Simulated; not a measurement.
# Y2MgGe2: one candidate structure, part 2 of 3

Where does Y2MgGe2 go from the start given, CaH2O2 type (P-3m1, No. 164)?

DFT PBE, scalar-relativistic, plane waves, PAW. Earlier steps stand in the parts before.

### 3 Coarse relaxation

Changes to input.yaml since step 2:

```diff
@@ -24 +24,6 @@
   eigenvalues: true
+relax:
+  adjacent_minimum: "off"
+  f_tol: 0.04
+  max_steps: 70
+  cell: { stress_tol: 0.4 }
```

Command:

```bash
> dft run input.yaml --threads 1 --pin off --max-ram 2560MiB --backend cpu --events-out ev --progress --plain --runs-dir out
```

Log:

```text
Warning: RAYON_NUM_THREADS=1 ignored (pool sized by the plan → 1); use --threads N
Engine: dft, aarch64-unknown-linux-gnu
Pseudopotentials: kind: paw
Pseudopotential: Y, paw, valence charge 11, recommended cutoff 420 eV (normal), Y.paw
Pseudopotential: Mg, paw, valence charge 10, recommended cutoff 420 eV (normal), Mg.paw
Pseudopotential: Ge, paw, valence charge 14, recommended cutoff 420 eV (normal), Ge.paw
Functional definition: PBE
  parameter kappa = 0.804
  parameter beta = 0.06672455060314922
  exchange = pbe_x(kappa = kappa, mu = beta*pi^2/3)
  correlation = pbe_c(beta = beta)
Crystal: 5 atoms, lattice volume = 112.993 Å³
Basis set: ecut = 420 eV, 2223 PW (Γ), exchange–correlation on 64×64×90 points (8 copies of the dense FFT grid, shifted against one another)
Bands: 36, of which v1, the nominal top of the filled ones, is band 30 counted from 1 (29 counted from 0)
Symmetry: 12 space group operations
Space group: P-3m1 (ITA 164), of the structure as read, at distance tolerance 4.8e-5 Å
k-points: 24 of 144
Non-local potential: Y, projectors of the file, l = 0: 3, l = 1: 2, l = 2: 2, l = 3: 1
Non-local potential: Mg, projectors of the file, l = 0: 3, l = 1: 2, l = 2: 1
Non-local potential: Ge, projectors of the file, l = 0: 2, l = 1: 2, l = 2: 3, l = 3: 1
PAW form: soft (Blöchl's): semilocal exchange-correlation on the pseudo side does not see the compensation charge
PAW one-centre angular grid: Y, 590 points (default); XC on 64 Gauss nodes
PAW one-centre angular grid: Mg, 110 points (default); XC on 64 Gauss nodes
PAW one-centre angular grid: Ge, 590 points (default); XC on 64 Gauss nodes
Initial density: superposition of atomic densities (neutral atoms: chi_scale 0, normalization atom), corrected by the library's trained network
Initial wavefunctions: pseudopotential atomic-orbital guess
Functional: x = pbe(κ = 0.804, μ = 0.2195149727645171), c = pbe(β = 0.06672455060314922)
SCF iter   1: F=—  HF=-21996.639547 eV  |F-HF|=—  |Δ(HF+E_count)|=         —  Δρ=1.67e0  dr2=5.98e3  ethr=1.77e-3  ⟨swp⟩=39.3  Hψ=16352  notcnv=0  defer=15
preconditioner: auto → LDOS  [metal: Δε(μ)=0.005 eV  Ē_g=11.066 eV  σ=0.100 eV  W_gap=0.03  n_scr=22 (ndim 8)  ℏωp=19.1 eV  f_vac=0.406  D(μ)=12.56/eV (n_scr^D=182)  β→1.0]
SCF iter   2: F=—  HF=-18447.616419 eV  |F-HF|=—  |Δ(HF+E_count)|=    3.55e3  Δρ=8.64e-1  dr2=8.27e2  ethr=1.77e-3  ⟨swp⟩=17.0  Hψ=12124  notcnv=0  defer=47
SCF iter   3: F=—  HF=-18129.848973 eV  |F-HF|=—  |Δ(HF+E_count)|=    3.18e2  Δρ=3.55e-1  dr2=1.89e2  ethr=1.77e-3  ⟨swp⟩=13.8  Hψ=7582  notcnv=0  defer=30
SCF iter   4: F=—  HF=-18078.229401 eV  |F-HF|=—  |Δ(HF+E_count)|=    5.16e1  Δρ=1.07e-1  dr2=3.44e1  ethr=1.77e-3  ⟨swp⟩=11.0  Hψ=4634  notcnv=0  defer=38
SCF iter   5: F=—  HF=-18073.084284 eV  |F-HF|=—  |Δ(HF+E_count)|=    5.15e0  Δρ=4.27e-2  dr2=2.55e0  ethr=1.77e-3  ⟨swp⟩=10.5  Hψ=3351  notcnv=0  defer=27
SCF iter   6: F=—  HF=-18072.976095 eV  |F-HF|=—  |Δ(HF+E_count)|=   1.08e-1  Δρ=1.52e-2  dr2=4.17e-1  ethr=1.77e-3  ⟨swp⟩=8.0  Hψ=2483  notcnv=0  defer=12
SCF iter   7: F=—  HF=-18072.979984 eV  |F-HF|=—  |Δ(HF+E_count)|=   3.89e-3  Δρ=7.15e-3  dr2=8.96e-2  ethr=6.94e-4  ⟨swp⟩=4.6  Hψ=1827  notcnv=0  defer=9
SCF iter   8: F=—  HF=-18072.965856 eV  |F-HF|=—  |Δ(HF+E_count)|=   1.41e-2  Δρ=1.80e-3  dr2=3.11e-3  ethr=1.49e-4  ⟨swp⟩=3.3  Hψ=1670  notcnv=0  defer=8
SCF iter   9: F=—  HF=-18072.968470 eV  |F-HF|=—  |Δ(HF+E_count)|=   2.61e-3  Δρ=3.77e-4  dr2=1.38e-4  ethr=5.19e-6  ⟨swp⟩=3.4  Hψ=1622  notcnv=0  defer=8
SCF iter  10: F=—  HF=-18072.968544 eV  |F-HF|=—  |Δ(HF+E_count)|=   7.40e-5  Δρ=8.65e-5  dr2=8.56e-6  ethr=2.31e-7  ⟨swp⟩=2.6  Hψ=1616  notcnv=0  defer=8
SCF iter  11: F=—  HF=-18072.968519 eV  |F-HF|=—  |Δ(HF+E_count)|=   2.54e-5  Δρ=2.50e-5  dr2=8.92e-7  ethr=1.43e-8  ⟨swp⟩=2.6  Hψ=1641  notcnv=0  defer=7
SCF iter  12: F=-18072.968519 eV  HF=-18072.968519 eV  |F-HF|=2.01e-8  |Δ(HF+E_count)|=   2.38e-7  Δρ=7.76e-6  dr2=5.53e-8  ethr=1.67e-10  ⟨swp⟩=18.5  Hψ=6761  notcnv=0
SCF 1 converged in 12 iterations: F = -18072.968519 eV  dr2 = 5.53e-8
relax step   1: F+E_penalty+E_count = -18072.96851888 eV  Δ(F+E_penalty+E_count) = +0.000e0 eV  max|allowed force component| = 2.535e2 eV/Å  Δτ_max = 0.0000 Å  P = +285.218 GPa  Ω = 112.993 Å³  (12 SCF iters, dr2 threshold 1.00e-7 eV, accepted)
Crystal: 5 atoms, lattice volume = 115.239 Å³
Basis set: ecut = 420 eV, 2271 PW (Γ), exchange–correlation on 64×64×90 points (8 copies of the dense FFT grid, shifted against one another)
Initial density: handed on by an earlier stage of this run
Initial wavefunctions: those handed on with the density
SCF iter   1: F=—  HF=-18174.449087 eV  |F-HF|=—  |Δ(HF+E_count)|=         —  Δρ=6.66e-2  dr2=2.22e0  ethr=3.10e-3  ⟨swp⟩=6.6  Hψ=4327  notcnv=0
preconditioner: auto → Kerker (q_TF=auto, 2.447 Å⁻¹)  [metal: Δε(μ)=0.024 eV  Ē_g=4.879 eV  σ=0.100 eV  W_gap=0.14  n_scr=22 (ndim 8)  ℏωp=13.8 eV  f_vac=0.000  D(μ)=4.13/eV (n_scr^D=34)]
SCF iter   2: F=—  HF=-18176.244977 eV  |F-HF|=—  |Δ(HF+E_count)|=    1.80e0  Δρ=3.86e-2  dr2=7.32e-1  ethr=3.10e-3  ⟨swp⟩=2.6  Hψ=1786  notcnv=0  defer=8
SCF iter   3: F=—  HF=-18177.103023 eV  |F-HF|=—  |Δ(HF+E_count)|=   8.58e-1  Δρ=9.88e-3  dr2=1.20e-1  ethr=1.22e-3  ⟨swp⟩=3.0  Hψ=1666  notcnv=0  defer=8
SCF iter   4: F=—  HF=-18177.037535 eV  |F-HF|=—  |Δ(HF+E_count)|=   6.55e-2  Δρ=3.18e-3  dr2=1.78e-2  ethr=2.00e-4  ⟨swp⟩=2.1  Hψ=1731  notcnv=0  defer=6
SCF iter   5: F=—  HF=-18177.032062 eV  |F-HF|=—  |Δ(HF+E_count)|=   5.47e-3  Δρ=9.17e-4  dr2=2.55e-3  ethr=2.97e-5  ⟨swp⟩=2.0  Hψ=1440  notcnv=0  defer=5
SCF iter   6: F=—  HF=-18177.031715 eV  |F-HF|=—  |Δ(HF+E_count)|=   3.47e-4  Δρ=2.54e-4  dr2=1.45e-4  ethr=4.26e-6  ⟨swp⟩=2.0  Hψ=1055  notcnv=0  defer=5
SCF iter   7: F=—  HF=-18177.031864 eV  |F-HF|=—  |Δ(HF+E_count)|=   1.48e-4  Δρ=8.66e-5  dr2=1.41e-5  ethr=2.42e-7  ⟨swp⟩=2.0  Hψ=1546  notcnv=0  defer=5
SCF iter   8: F=—  HF=-18177.031867 eV  |F-HF|=—  |Δ(HF+E_count)|=   3.11e-6  Δρ=2.80e-5  dr2=1.39e-6  ethr=2.36e-8  ⟨swp⟩=2.0  Hψ=1578  notcnv=0  defer=5
SCF iter   9: F=-18177.031867 eV  HF=-18177.031867 eV  |F-HF|=9.00e-8  |Δ(HF+E_count)|=   1.17e-8  Δρ=9.38e-6  dr2=2.02e-7  ethr=8.33e-10  ⟨swp⟩=7.1  Hψ=3880  notcnv=0
SCF 2 converged in 9 iterations: F = -18177.031867 eV  dr2 = 2.02e-7
relax step   2: F+E_penalty+E_count = -18177.03186661 eV  Δ(F+E_penalty+E_count) = -1.041e2 eV  max|allowed force component| = 5.112e1 eV/Å  Δτ_max = 0.1950 Å  P = +79.010 GPa  Ω = 115.239 Å³  energy of the carried Pulay correction = -5.777e-3 eV  (9 SCF iters, dr2 threshold 5.00e-7 eV, accepted)
Crystal: 5 atoms, lattice volume = 121.140 Å³
Basis set: ecut = 420 eV, 2393 PW (Γ), exchange–correlation on 64×64×90 points (8 copies of the dense FFT grid, shifted against one another)
iter 1 solved again at ethr=2.07e-3 eV; its pass at ethr=3.10e-3 eV (dr2=1.24e0 eV) is discarded
SCF iter   1: F=—  HF=-18187.706364 eV  |F-HF|=—  |Δ(HF+E_count)|=         —  Δρ=1.54e-2  dr2=1.24e0  ethr=2.07e-3  ⟨swp⟩=1.0  Hψ=4066  notcnv=0
preconditioner: auto → Kerker (q_TF=auto, 2.427 Å⁻¹)  [metal: Δε(μ)=0.031 eV  Ē_g=4.804 eV  σ=0.100 eV  W_gap=0.17  n_scr=22 (ndim 8)  ℏωp=13.5 eV  f_vac=0.003  D(μ)=4.76/eV (n_scr^D=34)]
SCF iter   2: F=—  HF=-18187.607010 eV  |F-HF|=—  |Δ(HF+E_count)|=   9.94e-2  Δρ=7.98e-3  dr2=3.26e-1  ethr=2.06e-3  ⟨swp⟩=2.0  Hψ=954  notcnv=0
SCF iter   3: F=—  HF=-18187.573328 eV  |F-HF|=—  |Δ(HF+E_count)|=   3.37e-2  Δρ=2.01e-3  dr2=1.65e-2  ethr=5.44e-4  ⟨swp⟩=2.0  Hψ=1122  notcnv=0  defer=1
SCF iter   4: F=—  HF=-18187.571497 eV  |F-HF|=—  |Δ(HF+E_count)|=   1.83e-3  Δρ=9.69e-4  dr2=2.70e-3  ethr=2.76e-5  ⟨swp⟩=2.0  Hψ=1542  notcnv=0  defer=1
SCF iter   5: F=—  HF=-18187.570563 eV  |F-HF|=—  |Δ(HF+E_count)|=   9.34e-4  Δρ=4.90e-4  dr2=3.65e-4  ethr=4.50e-6  ⟨swp⟩=2.0  Hψ=1418  notcnv=0  defer=1
SCF iter   6: F=—  HF=-18187.570769 eV  |F-HF|=—  |Δ(HF+E_count)|=   2.06e-4  Δρ=1.55e-4  dr2=4.98e-5  ethr=6.09e-7  ⟨swp⟩=2.0  Hψ=1429  notcnv=0  defer=1
SCF iter   7: F=—  HF=-18187.570788 eV  |F-HF|=—  |Δ(HF+E_count)|=   1.93e-5  Δρ=5.19e-5  dr2=6.06e-6  ethr=8.31e-8  ⟨swp⟩=2.0  Hψ=1550  notcnv=0  defer=1
SCF iter   8: F=—  HF=-18187.570789 eV  |F-HF|=—  |Δ(HF+E_count)|=   9.39e-7  Δρ=1.79e-5  dr2=6.44e-7  ethr=1.01e-8  ⟨swp⟩=2.0  Hψ=1573  notcnv=0  defer=1
SCF iter   9: F=-18187.570789 eV  HF=-18187.570789 eV  |F-HF|=3.38e-8  |Δ(HF+E_count)|=   8.84e-8  Δρ=6.11e-6  dr2=9.14e-8  ethr=8.33e-10  ⟨swp⟩=6.7  Hψ=3536  notcnv=0
SCF 3 converged in 9 iterations: F = -18187.570789 eV  dr2 = 9.14e-8
relax step   3: F+E_penalty+E_count = -18187.57078895 eV  Δ(F+E_penalty+E_count) = -1.054e1 eV  max|allowed force component| = 3.291e1 eV/Å  Δτ_max = 0.0380 Å  P = +52.363 GPa  Ω = 121.140 Å³  energy of the carried Pulay correction = -2.043e-2 eV  (9 SCF iters, dr2 threshold 5.00e-7 eV, accepted)
[... from here on, the SCF cycles and remarks between the steps are left out ...]
relax step   4: F+E_penalty+E_count = -18199.64760244 eV  Δ(F+E_penalty+E_count) = -1.208e1 eV  max|allowed force component| = 1.407e1 eV/Å  Δτ_max = 0.1689 Å  P = +22.497 GPa  Ω = 132.482 Å³  energy of the carried Pulay correction = -4.663e-2 eV  (9 SCF iters, dr2 threshold 5.00e-7 eV, accepted)
relax step   5: F+E_penalty+E_count = -18204.16847035 eV  Δ(F+E_penalty+E_count) = -4.521e0 eV  max|allowed force component| = 6.939e0 eV/Å  Δτ_max = 0.0788 Å  P = +9.331 GPa  Ω = 142.743 Å³  energy of the carried Pulay correction = -6.835e-2 eV  (9 SCF iters, dr2 threshold 5.00e-7 eV, accepted)
relax step   6: F+E_penalty+E_count = -18206.58351258 eV  Δ(F+E_penalty+E_count) = -2.415e0 eV  max|allowed force component| = 4.307e0 eV/Å  Δτ_max = 0.1510 Å  P = +2.860 GPa  Ω = 147.805 Å³  energy of the carried Pulay correction = -7.845e-2 eV  (7 SCF iters, dr2 threshold 5.00e-7 eV, accepted)
relax step   7: F+E_penalty+E_count = -18208.29765927 eV  Δ(F+E_penalty+E_count) = -1.714e0 eV  max|allowed force component| = 3.396e0 eV/Å  Δτ_max = 0.1948 Å  P = -1.212 GPa  Ω = 148.399 Å³  energy of the carried Pulay correction = -7.961e-2 eV  (7 SCF iters, dr2 threshold 5.00e-7 eV, accepted)
relax step   8: F+E_penalty+E_count = -18209.68275002 eV  Δ(F+E_penalty+E_count) = -1.385e0 eV  max|allowed force component| = 2.858e0 eV/Å  Δτ_max = 0.1944 Å  P = -3.226 GPa  Ω = 144.858 Å³  energy of the carried Pulay correction = -7.262e-2 eV  (8 SCF iters, dr2 threshold 5.00e-7 eV, accepted)
relax step   9: F+E_penalty+E_count = -18210.93834590 eV  Δ(F+E_penalty+E_count) = -1.256e0 eV  max|allowed force component| = 2.495e0 eV/Å  Δτ_max = 0.1911 Å  P = -3.814 GPa  Ω = 140.303 Å³  energy of the carried Pulay correction = -6.334e-2 eV  (8 SCF iters, dr2 threshold 5.00e-7 eV, accepted)
relax step  10: F+E_penalty+E_count = -18212.08582300 eV  Δ(F+E_penalty+E_count) = -1.147e0 eV  max|allowed force component| = 2.015e0 eV/Å  Δτ_max = 0.1937 Å  P = -3.903 GPa  Ω = 136.129 Å³  energy of the carried Pulay correction = -5.455e-2 eV  (8 SCF iters, dr2 threshold 5.00e-7 eV, accepted)
relax step  11: F+E_penalty+E_count = -18213.04987669 eV  Δ(F+E_penalty+E_count) = -9.641e-1 eV  max|allowed force component| = 1.352e0 eV/Å  Δτ_max = 0.2000 Å  P = -3.069 GPa  Ω = 131.672 Å³  energy of the carried Pulay correction = -4.484e-2 eV  (8 SCF iters, dr2 threshold 5.00e-7 eV, accepted)
relax step  12: F+E_penalty+E_count = -18213.75876629 eV  Δ(F+E_penalty+E_count) = -7.089e-1 eV  max|allowed force component| = 7.722e-1 eV/Å  Δτ_max = 0.2000 Å  P = -1.177 GPa  Ω = 127.616 Å³  energy of the carried Pulay correction = -3.569e-2 eV  (7 SCF iters, dr2 threshold 5.00e-7 eV, accepted)
relax step  13: F+E_penalty+E_count = -18214.06552377 eV  Δ(F+E_penalty+E_count) = -3.068e-1 eV  max|allowed force component| = 1.136e-1 eV/Å  Δτ_max = 0.2000 Å  P = +0.083 GPa  Ω = 125.890 Å³  energy of the carried Pulay correction = -3.170e-2 eV  (7 SCF iters, dr2 threshold 5.00e-7 eV, accepted)
relax step  14: F+E_penalty+E_count = -18214.09946449 eV  Δ(F+E_penalty+E_count) = -3.394e-2 eV  max|allowed force component| = 9.713e-3 eV/Å  Δτ_max = 0.0631 Å  P = +0.831 GPa  Ω = 124.545 Å³  energy of the carried Pulay correction = -2.856e-2 eV  (6 SCF iters, dr2 threshold 5.00e-7 eV, accepted)
relax step  15: F+E_penalty+E_count = -18214.09762369 eV  Δ(F+E_penalty+E_count) = +1.841e-3 eV  max|allowed force component| = 9.575e-3 eV/Å  Δτ_max = 0.0053 Å  P = -0.295 GPa  Ω = 126.920 Å³  energy of the carried Pulay correction = -3.409e-2 eV  (5 SCF iters, dr2 threshold 5.00e-7 eV, accepted)
relax step  16: F+E_penalty+E_count = -18214.10173975 eV  Δ(F+E_penalty+E_count) = -4.116e-3 eV  max|allowed force component| = 9.409e-3 eV/Å  Δτ_max = 0.0000 Å  P = -0.578 GPa  Ω = 126.920 Å³  stress off target by 6.90e-1 GPa  SCF on the basis re-selected at this cell (its energy is not comparable with the rows above)  (8 SCF iters)
relax step  17: F+E_penalty+E_count = -18214.10431132 eV  Δ(F+E_penalty+E_count) = -2.572e-3 eV  max|allowed force component| = 2.690e-3 eV/Å  Δτ_max = 0.0052 Å  P = -0.018 GPa  Ω = 125.665 Å³  energy of the carried Pulay correction = +8.446e-5 eV  (5 SCF iters, dr2 threshold 5.00e-7 eV, accepted)
iter 1 solved again at ethr=3.19e-8 eV; its pass at ethr=3.10e-3 eV (dr2=1.91e-5 eV) is discarded
SCF iter   1: F=—  HF=-18214.104182 eV  |F-HF|=—  |Δ(HF+E_count)|=         —  Δρ=8.62e-6  dr2=1.27e-7  ethr=3.19e-8  ⟨swp⟩=3.2  Hψ=5937  notcnv=0
preconditioner: auto → LDOS  [insulator: Δε(μ)=0.349 eV  Ē_g=5.381 eV  σ=0.100 eV  W_gap=0.52  n_scr=22 (ndim 8)  ℏωp=13.2 eV  f_vac=0.015  D(μ)=1.51/eV (n_scr^D=8)  ε∞_Penn≈7.1  β→1.0]
SCF iter   2: F=—  HF=-18214.104230 eV  |F-HF|=—  |Δ(HF+E_count)|=   4.79e-5  Δρ=4.84e-6  dr2=5.83e-8  ethr=2.12e-10  ⟨swp⟩=2.0  Hψ=1581  notcnv=0
SCF iter   3: F=—  HF=-18214.104230 eV  |F-HF|=—  |Δ(HF+E_count)|=   1.86e-8  Δρ=1.94e-6  dr2=6.84e-9  ethr=9.72e-11  ⟨swp⟩=2.0  Hψ=1441  notcnv=0
SCF iter   4: F=-18214.104230 eV  HF=-18214.104230 eV  |F-HF|=6.11e-10  |Δ(HF+E_count)|=  6.62e-10  Δρ=5.61e-7  dr2=1.05e-9  ethr=5.33e-12  ⟨swp⟩=5.2  Hψ=3267  notcnv=0
SCF 18 converged in 4 iterations: F = -18214.104230 eV  dr2 = 1.05e-9
relax step  18: F+E_penalty+E_count = -18214.10422974 eV  Δ(F+E_penalty+E_count) = +8.158e-5 eV  max|allowed force component| = 2.706e-3 eV/Å  Δτ_max = 0.0000 Å  P = -0.018 GPa  Ω = 125.665 Å³  stress off target by 2.08e-2 GPa  SCF on the basis re-selected at this cell (its energy is not comparable with the rows above)  (4 SCF iters)
basis re-selected at this cell: Δ(F+E_penalty+E_count) = +8.158e-5 eV, ΔP = +0.000 GPa vs the last step (what re-selecting the basis moved, of the pressure what is left beyond the Pulay correction that the steps carried, after the strain that the cell walked since its last selection, with what the two solves' SCF thresholds leave and, on support functions, any second-order correction that the steps lacked; it is no measure of the basis error at this ecutwfc). This SCF's stress stands 2.08e-2 GPa from its target on what of the cell is left free (relax.cell.stress_tol is 4.00e-1 GPa) and its largest allowed force component is 2.71e-3 eV/Å (relax.f_tol is 4.00e-2 eV/Å): within both
SCF converged after 4 iterations
Free energy (F): -18214.104230 eV
Harris-Foulkes:  -18214.104230 eV  (|F-HF|=6.11e-10)
Internal energy: -18214.096662 eV  (E = F + TS)
E sigma→0 (E₀):  -18214.100446 eV
Entropy (-TS):   -0.007568 eV (-1.514 meV/atom)
Fermi energy:    8.970606 eV
--- Per-component energies (eV) ---
  E_band       = -846.871724
  E_kinetic    = 910.395358
  E_local      = -7908.399070  (includes V_loc(G=0)·N_el)
  E_nonlocal   = 1030.509618
  E_hartree    = 3223.255762
  E_xc         = -528.338575
  E_vxc        = -566.868046  (∫ρ·V_xc dr)
  E_paw        = -9981.870127  (= ΣΔE_a)
  E_vpaw       = -759.021032  (= ΣTr[D̂ρ^β])
  E_aug_tail   = 0.000666  (compensation charges beyond the density's cutoff)
  E_ewald      = -4959.650294
  E_smearing   = -0.007568  (= −TS)
  E_closure    = -0.000000  (closes the sum)
  Σ components = -18214.104230   (vs F -18214.104230, Δ=0.00e0)
--- Forces (eV/Å), atoms counted from 1 ---
  atom   1  Y      0.00000000    -0.00000000    -0.00110068
  atom   2  Y     -0.00000000     0.00000000     0.00110068
  atom   3  Mg     0.00000000    -0.00000000     0.00000000
  atom   4  Ge    -0.00000000     0.00000000     0.00270551
  atom   5  Ge     0.00000000     0.00000000    -0.00270551
  max |Σ_I F_I| component: 2.08e-17 eV/Å
--- Stress (GPa, compression-positive) ---
       -0.020789      -0.000000      -0.000000
       -0.000000      -0.020789      -0.000000
       -0.000000      -0.000000      -0.011000
  P = ⅓ Tr σ = -0.0175 GPa (-0.175 kbar)
--- Band table (eV; the first three rows and the last of 24) ---
  k-point 0: bands = ["-67.4323", "-34.2050", "-34.1768", "-34.1768", "-33.6880", "-33.6740", "-14.7858", "-14.7858", "-14.7841", "-14.7841", "-14.7292", "-14.7268", "-14.7165", "-14.7165", "-14.7109", "-14.7109", "-13.7388", "-13.7388", "-13.7264", "-13.6888", "-13.6888", "-13.5956", "-0.2746", "1.2005", "6.4994", "7.1908", "7.1908", "7.2069", "7.2069", "9.1332", "9.7275", "9.7275", "10.4483", "10.9749", "11.1734", "11.1734"]
  k-point 1: bands = ["-67.4323", "-34.2050", "-34.1768", "-34.1768", "-33.6864", "-33.6755", "-14.7872", "-14.7872", "-14.7837", "-14.7837", "-14.7486", "-14.7350", "-14.7159", "-14.7159", "-14.7117", "-14.7117", "-13.7318", "-13.7318", "-13.6941", "-13.6941", "-13.6933", "-13.6017", "-0.0470", "1.1147", "6.2837", "7.0573", "7.0573", "7.1114", "7.1114", "8.5231", "9.3577", "10.2202", "10.2202", "11.0058", "11.5146", "11.5146"]
  k-point 2: bands = ["-67.4323", "-34.2050", "-34.1768", "-34.1768", "-33.6842", "-33.6776", "-14.7883", "-14.7883", "-14.7836", "-14.7836", "-14.7647", "-14.7457", "-14.7150", "-14.7150", "-14.7128", "-14.7128", "-13.7213", "-13.7213", "-13.7029", "-13.7029", "-13.6378", "-13.6309", "0.3069", "0.8912", "6.3558", "6.9571", "6.9571", "7.0112", "7.0112", "7.2736", "9.7757", "10.5138", "11.0854", "11.0854", "11.5494", "11.5494"]
  k-point 23: bands = ["-67.4323", "-34.2046", "-34.1772", "-34.1772", "-33.6801", "-33.6801", "-14.7684", "-14.7684", "-14.7645", "-14.7621", "-14.7472", "-14.7472", "-14.7177", "-14.7177", "-14.7155", "-14.7145", "-13.8031", "-13.8031", "-13.7659", "-13.7401", "-13.5875", "-13.5875", "1.2887", "1.2887", "5.2606", "5.5734", "5.5734", "7.1393", "8.1094", "8.1094", "9.7272", "9.7706", "10.9409", "11.4966", "11.4966", "12.3151"]
--- Relaxed structure (16 steps of the walk, 16 accepted, 2 SCFs on fresh bases) ---
  F+E_penalty+E_count = -18214.10422974 eV   max|allowed force component| = 2.706e-3 eV/Å   (the final SCF, on the basis selected at the relaxed cell)
  cell:  # Å, volume = 125.6653 Å³
    - [4.941214513613636, 3.122266533855271e-11, 2.165388321707751e-32]
    - [-2.470607256833857, 4.279217294322166, 1.0548745463159639e-31]
    - [2.9630024675227873e-32, 1.8378034478344582e-31, 5.943158030555391]
  atoms:
    - { symbol: Y, position: [0.3333333333333333, 0.6666666666666667, 0.271960929065813] }
    - { symbol: Y, position: [0.6666666666666666, 0.3333333333333333, 0.7280390709341874] }
    - { symbol: Mg, position: [1.2558127039106644e-34, 2.2830578632834595e-34, -7.769921667933478e-19] }
    - { symbol: Ge, position: [0.3333333333333333, 0.6666666666666667, 0.7698544014125921] }
    - { symbol: Ge, position: [0.6666666666666666, 0.3333333333333333, 0.23014559858740807] }
```

It took 2.3 min on 1 thread of Arm Neoverse V1, shared host; peak memory 0.44 GiB.

Relaxation path:

```
step  E - E(step 1) (eV/cell)  largest force component (eV/Å)  pressure (GPa)  volume (Å³)
   1                   0.0000                        253.5435          285.22       112.99
   2                -104.0633                         51.1188           79.01       115.24
   3                -114.6023                         32.9062           52.36       121.14
   4                -126.6791                         14.0685           22.50       132.48
   5                -131.2000                          6.9386            9.33       142.74
   6                -133.6150                          4.3066            2.86       147.81
   7                -135.3291                          3.3957           -1.21       148.40
   8                -136.7142                          2.8577           -3.23       144.86
   9                -137.9698                          2.4955           -3.81       140.30
  10                -139.1173                          2.0148           -3.90       136.13
  11                -140.0814                          1.3523           -3.07       131.67
  12                -140.7902                          0.7722           -1.18       127.62
  13                -141.0970                          0.1136            0.08       125.89
  14                -141.1309                          0.0097            0.83       124.54
  15                -141.1291                          0.0096           -0.29       126.92
  16                -141.1332                          0.0094           -0.58       126.92
  17                -141.1358                          0.0027           -0.02       125.67
  18                -141.1357                          0.0027           -0.02       125.67
```

Step 1 is the start. Steps 16, 18 each repeat the geometry before them on a plane-wave basis chosen anew, so the energy can jump there without any move. The walk judges its steps with a correction for the finite basis (Pulay term) that this column leaves out, so accepted steps can climb here and lower ones be refused.

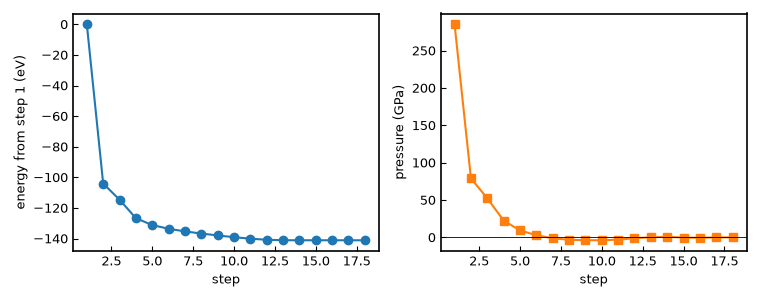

Energy and pressure along the relaxation.

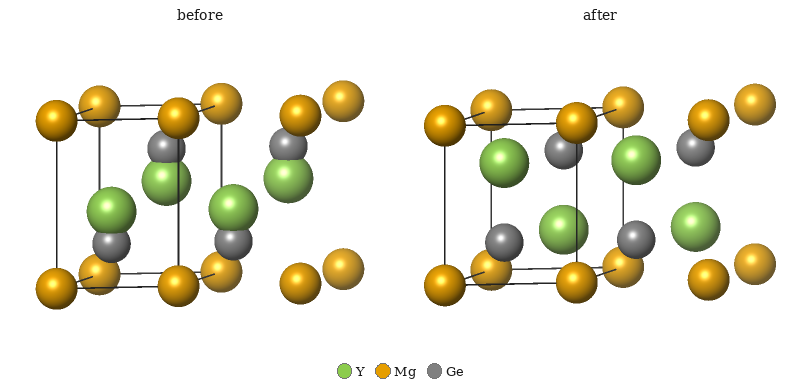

The structure before (left) and after (right) the relaxation, drawn at the same scale.

|  | before | after | change |
| --- | --- | --- | --- |
| a (Å) | 4.569 | 4.941 | +8.2 % |
| b (Å) | 4.569 | 4.941 | +8.2 % |
| c (Å) | 6.251 | 5.943 | -4.9 % |
| volume (Å³/atom) | 22.60 | 25.13 | +11.2 % |
| shortest distance (Å) | 1.200 | 2.864 | +138.7 % |
| space group (0.01 Å) | P-3m1 | P-3m1 | same |

Forces and stress were held to the start's 12 operations: a distortion of lower symmetry was not tested.

(Continued in part 3 of 3.)
